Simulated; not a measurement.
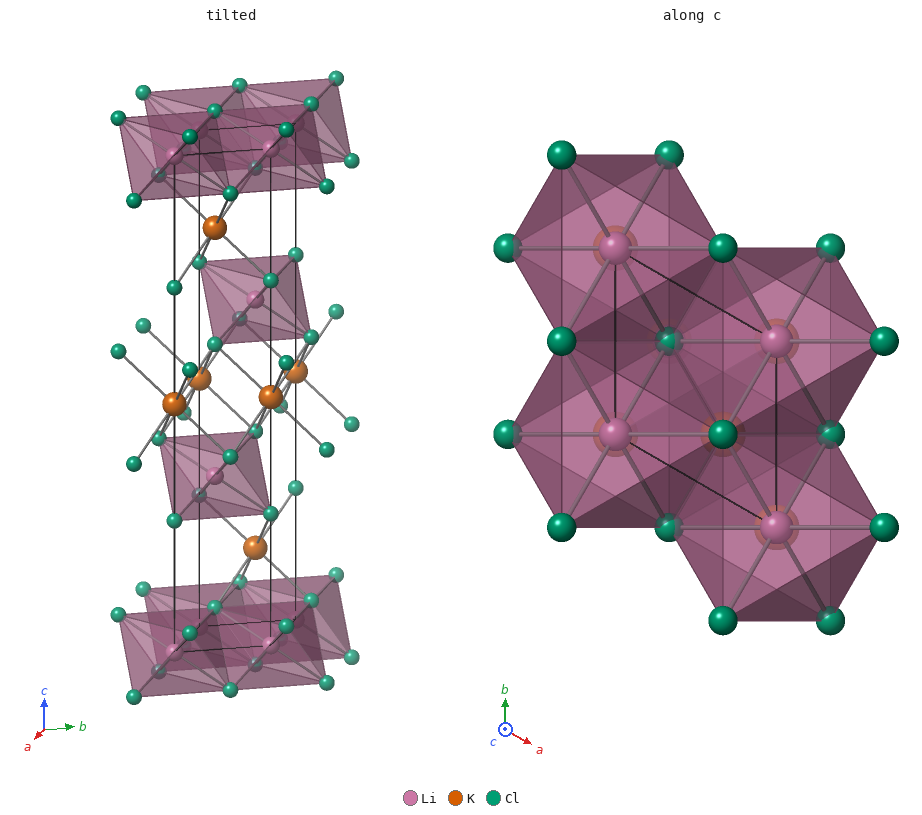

View slightly off an axis and along the c axis, drawn as a polyhedral model. The lines enclose the conventional unit cell; boundary atoms appear with their images. A few atoms beyond the faces are included.

KLiCl2, α-NaFeO₂ type, space group R-3m (No. 166), a = 3.978 Å, b = 3.978 Å, c = 20.454 Å, α = 90.00°, β = 90.00°, γ = 120.00°. The cell started as a structure type filled with these elements by a generator (whether the compound takes this form wasn't checked). Earlier steps of the study may have refined or changed the cell and positions. A calculation with the program used it as input.

This one geometry was computed with an electronic-structure code (DFT, plane waves, PAW) at four levels of theory: HSE06, r2SCAN, PBE and PBE0. It was relaxed beforehand with r2SCAN.

**How does the band gap change with the level of theory?**

PBE: a gap of 5.32 eV, direct; r2SCAN: a gap of 5.99 eV, direct; HSE06: a gap of 6.64 eV, direct; PBE0: a gap of 7.37 eV, direct.

**Collect the results in a table.**

| level | cutoff (eV) | k-mesh of the run's cell | gap (eV) | pressure (GPa) |
| --- | --- | --- | --- | --- |
| HSE06 | 420 | 6×6×6 | 6.64 | 0.3 |
| r2SCAN | 500 | 8×8×8 | 5.99 | 0.0 |
| PBE | 420 | 8×8×8 | 5.32 | 0.8 |
| PBE0 | 420 | 6×6×6 | 7.37 | 0.3 |

Gaps are taken on the k-mesh, the band path or extra points of each run.

Wall times with 4 atoms in the input: PBE band structure, 8.1 s; r2SCAN single point, 22 s; PBE0 single point, 6.5 min; HSE06 single point, 6.7 min. They ran on 2 threads of Arm Neoverse N1. Launch command: `dft run input.yaml --threads 2 --pin off --max-ram 2211MiB --backend cpu --events-out ev --progress --plain --runs-dir out`. Each time covers all that its run computed. The hosts were shared with other jobs. The program was a development build.
